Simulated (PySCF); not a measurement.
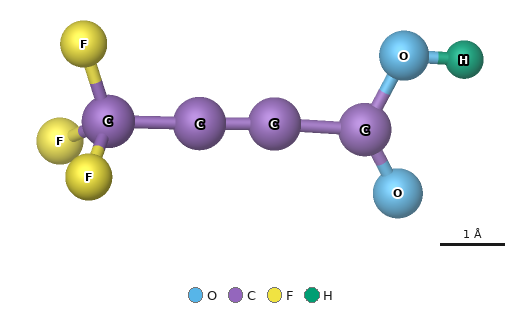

*The input geometry (ball-and-stick view, seen at a tilt).*

Bond lengths as drawn: C–C 1.20 to 1.46 Å, C–F 1.34 Å, C–O 1.20 to 1.33 Å and H–O 0.97 Å.

Run report: C4HF3O2, NMR shielding calculation

System: C4HF3O2.
Method: GIAO PBE0/pcSseg-0 NMR shielding, non-relativistic, gas phase (PySCF 2.14.0).

The geometry comes from this level: GFN2-xTB. It belongs to a series of runs on one base structure; here: PBE0/pcSseg-0; guess sap. Figures and captions count atoms from 1; the log counts them from 0 in places.

The input:
```
{"job": {"kind": "nmr", "xc": "PBE0", "basis": "pcSseg-0", "pop": false, "scf": {"guess": "sap"}}, "charge": 0, "multiplicity": 1}
O     -2.391499    -0.417727    -1.174821
C     -1.896011    -0.261174    -0.096755
O     -2.553018    -0.238994     1.056999
C     -0.469191    -0.067653     0.109176
C      0.717955     0.082670     0.209166
C      2.159758     0.271109     0.358270
F      2.583002     1.368930    -0.279553
F      2.849041    -0.764371    -0.135355
F      2.513835     0.402224     1.643261
H     -3.504990    -0.370358     0.915848
```

The first line tells a small driver script what to run in PySCF; the rest is the geometry in Å.

Launched with:
```bash
OMP_NUM_THREADS=1 python <driver script> task.json out
```

Output:
```
final grid: 107432 points
cycle   1  E = -599.9381495089  dE =  8.077e-02  |g| = 2.162e+00  |ddm| = 4.122e+00
cycle   2  E = -595.7292892541  dE =  4.209e+00  |g| = 4.491e+00  |ddm| = 6.110e+00
cycle   3  E = -600.7128151868  dE = -4.984e+00  |g| = 9.530e-01  |ddm| = 4.876e+00
cycle   4  E = -600.8975285891  dE = -1.847e-01  |g| = 2.814e-01  |ddm| = 1.151e+00
cycle   5  E = -600.8982451255  dE = -7.165e-04  |g| = 2.611e-01  |ddm| = 4.379e-01
cycle   6  E = -600.9129511614  dE = -1.471e-02  |g| = 6.145e-02  |ddm| = 2.432e-01
cycle   7  E = -600.9138027381  dE = -8.516e-04  |g| = 2.213e-02  |ddm| = 5.996e-02
cycle   8  E = -600.9138960546  dE = -9.332e-05  |g| = 5.179e-03  |ddm| = 2.395e-02
cycle   9  E = -600.9139010204  dE = -4.966e-06  |g| = 2.114e-03  |ddm| = 6.340e-03
cycle  10  E = -600.9139018890  dE = -8.686e-07  |g| = 3.206e-04  |ddm| = 2.377e-03
cycle  11  E = -600.9139019149  dE = -2.586e-08  |g| = 5.936e-05  |ddm| = 4.688e-04
cycle  12  E = -600.9139019158  dE = -8.667e-10  |g| = 1.419e-05  |ddm| = 1.005e-04
converged SCF energy = -600.9139019158

GIAO shielding tensors (ppm)
atom      isotropic    diamagn.    paramagn.     s11        s22        s33       span
  0 O     -166.303     396.607    -562.910   -466.586   -328.265    295.942    762.528
  1 C       28.304     237.497    -209.192    -89.516     85.296     89.133    178.649
  2 O      121.131     388.969    -267.838    -57.629    180.107    240.916    298.545
  3 C      104.057     284.710    -180.653     22.474     33.550    256.147    233.673
  4 C      110.589     288.863    -178.273     31.274     35.813    264.680    233.406
  5 C       55.348     238.113    -182.766     38.848     62.736     64.459     25.611
  6 F      242.769     472.099    -229.330    152.009    247.483    328.815    176.807
  7 F      242.828     471.856    -229.027    152.097    247.636    328.752    176.655
  8 F      242.643     470.808    -228.165    153.091    243.194    331.644    178.553
  9 H       27.199      27.390      -0.191     21.197     25.630     34.769     13.572
```

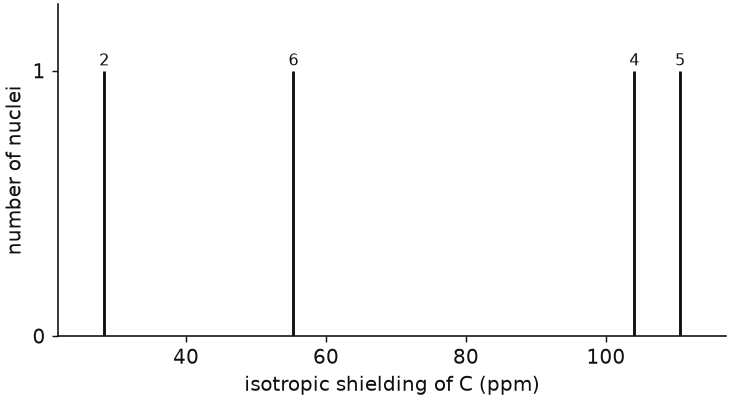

*Isotropic shieldings of the carbon nuclei in this fixed geometry, labelled by atom number; shielding grows to the right, so chemical shift grows to the left.*

The least shielded is C2 (28.3 ppm), the most shielded C5 (110.6 ppm).

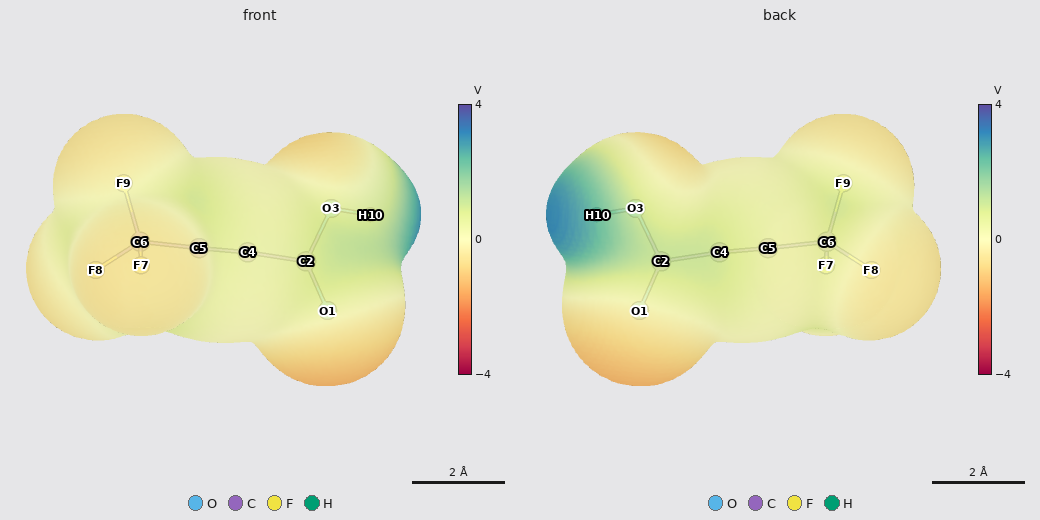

*The molecular electrostatic potential painted on the density surface at 0.001 e/bohr³, seen at a tilt and from behind; red is negative and blue positive.*

Its dipole moment is 2.81 D.

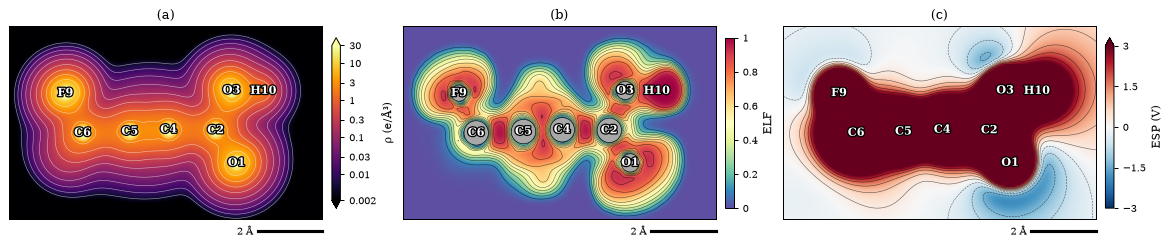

*(a) electron density; (b) electron localisation function; (c) electrostatic potential on the plane of atoms C5, C6 and F9. Grey discs, where drawn, cover atomic cores.*

C–O (1.20 Å): ρ at the midpoint is about 3.1 e/Å³; the ELF peaks at about 0.90 between the atoms (a multiple bond by its length, whose ELF region spreads away from the axis). C–C (1.20 Å): ρ at the midpoint is about 2.7 e/Å³; the ELF peaks at about 0.85 between the atoms; a multiple bond by its length, whose ELF region spreads away from the axis. O–H (0.97 Å): ρ at the midpoint is about 3.4 e/Å³, with its minimum of 2.1 e/Å³ about 0.8 Å from O; the ELF climbs to about 1 towards the hydrogen, as it does in any bond to H; a covalent bond by its length. C–O (1.33 Å): ρ at the midpoint is about 2.2 e/Å³, with its minimum of 1.9 e/Å³ about 0.5 Å from C; the ELF peaks at about 0.85 between the atoms, which marks a polar covalent bond.

Key numbers:

| quantity | value |
| --- | --- |
| outcome | converged |
| total energy | −600.913902 hartree |
| HOMO | −9.28 eV |
| LUMO | −2.38 eV |
| dipole moment | 2.81 D |
| isotropic shielding, O | −166.3 to 121.1 ppm |
| isotropic shielding, C | 28.3 to 110.6 ppm |
| isotropic shielding, F | 242.6 to 242.8 ppm |
| isotropic shielding, H | 27.2 ppm |
| hardware | 1 CPU thread, shared host |
| wall time | 6.9 s |
| peak memory | 0.58 GiB |

Remarks:

Settings chosen away from the usual ones: PBE0/pcSseg-0; guess sap.

Hardware: one thread of AMD EPYC 9R14. The machine was shared with other jobs.
